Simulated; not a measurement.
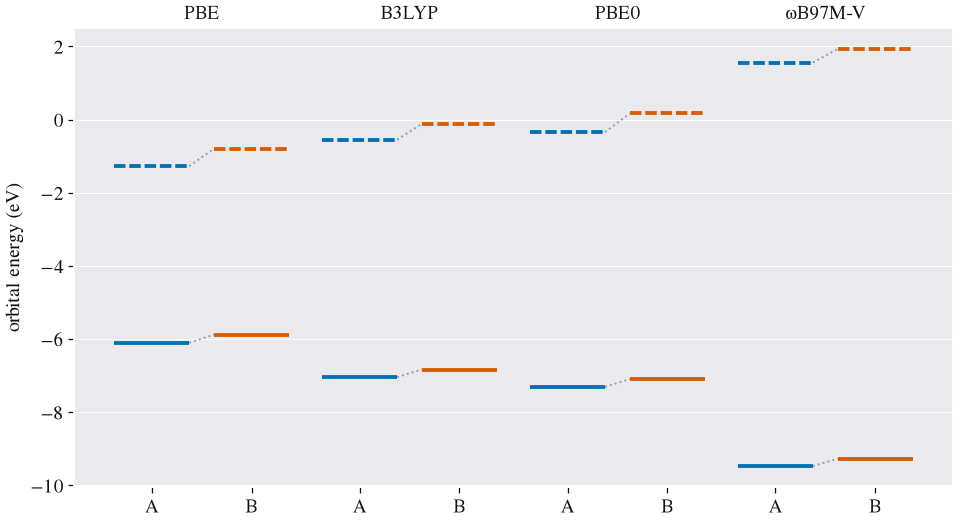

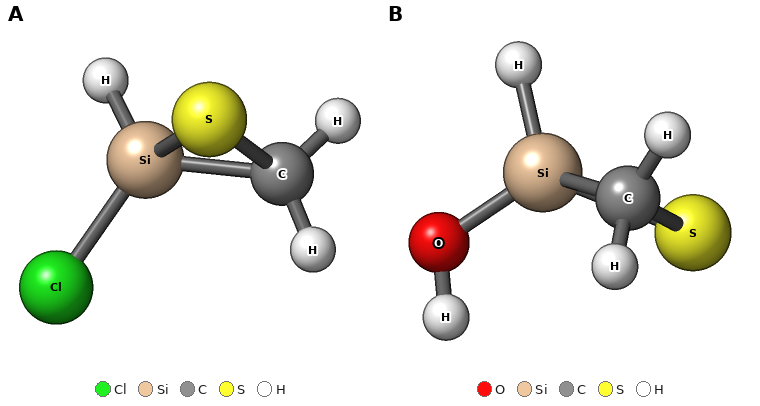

One change: A, CH₃ClSSi (SMILES Cl[Si@@H]1CS1), becomes B, CH₄OSSi (SMILES O[Si@H]1CS1). Cl on Si is replaced by OH. HOMO (solid) and LUMO (dashed) computed in def2-TZVPP at PBE0-D4/def2-TZVP geometries, both minima by their frequencies, gas phase. Empty levels above zero depend strongly on the basis.

Question: What does the change do to HOMO and LUMO?

Answer: PBE: the HOMO rises by 0.22 eV, the LUMO rises by 0.48 eV, and the separation goes from 4.83 to 5.09 eV. B3LYP: the HOMO rises by 0.21 eV, the LUMO rises by 0.44 eV, and the separation goes from 6.49 to 6.72 eV. PBE0: the HOMO rises by 0.22 eV, the LUMO rises by 0.51 eV, and the separation goes from 6.97 to 7.26 eV. ωB97M-V: the HOMO rises by 0.20 eV, the LUMO rises by 0.37 eV, and the separation goes from 11.03 to 11.20 eV.

Question: Do the functionals agree on the effect?

Answer: They agree on the direction for both levels; the HOMO shift lies between 0.20 and 0.22 eV and the LUMO shift between 0.37 and 0.51 eV, while the separations themselves differ by up to 6.2 eV between functionals.
